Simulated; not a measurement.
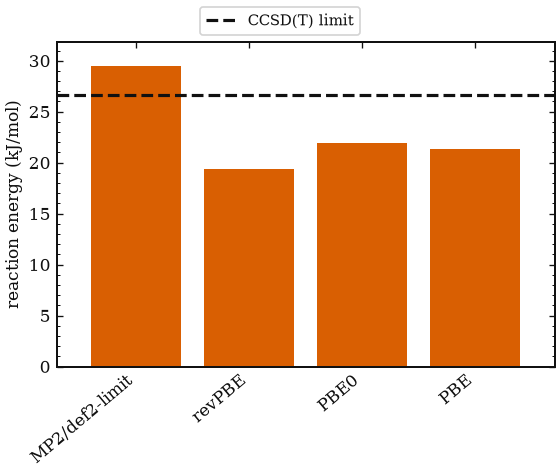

Electronic reaction energy of C₂H₈BFSi (CC([SiH3])BF) + SiNH₅ (N[SiH3]) → CH₇NSi (CN[SiH3]) + CH₆BFSi (FBC[SiH3]) (SMILES in brackets) at several levels (functionals in def2-TZVPP unless a basis is named), isolated molecules at PBE0-D4 triple-zeta geometries, minima by their frequencies, no zero-point or thermal terms. The line is frozen-core CCSD(T) at the basis limit (MP2 extrapolated from triple and quadruple zeta, plus CCSD(T) less MP2 in a smaller set).

Question: Which level comes closest to the line (CCSD(T) limit), and which misses most?

Answer: Closest MP2/def2-limit (29.4 kJ/mol), against 26.7 kJ/mol; farthest revPBE (19.4 kJ/mol).

Question: Give the values.

Answer:
```csv
level,kJ/mol,less CCSD(T) limit
MP2/def2-limit,29.4,2.8
revPBE,19.4,−7.3
PBE0,21.9,−4.7
PBE,21.3,−5.4
CCSD(T) limit,26.7,0.0
```

Caveats: one conformer of each flexible molecule.
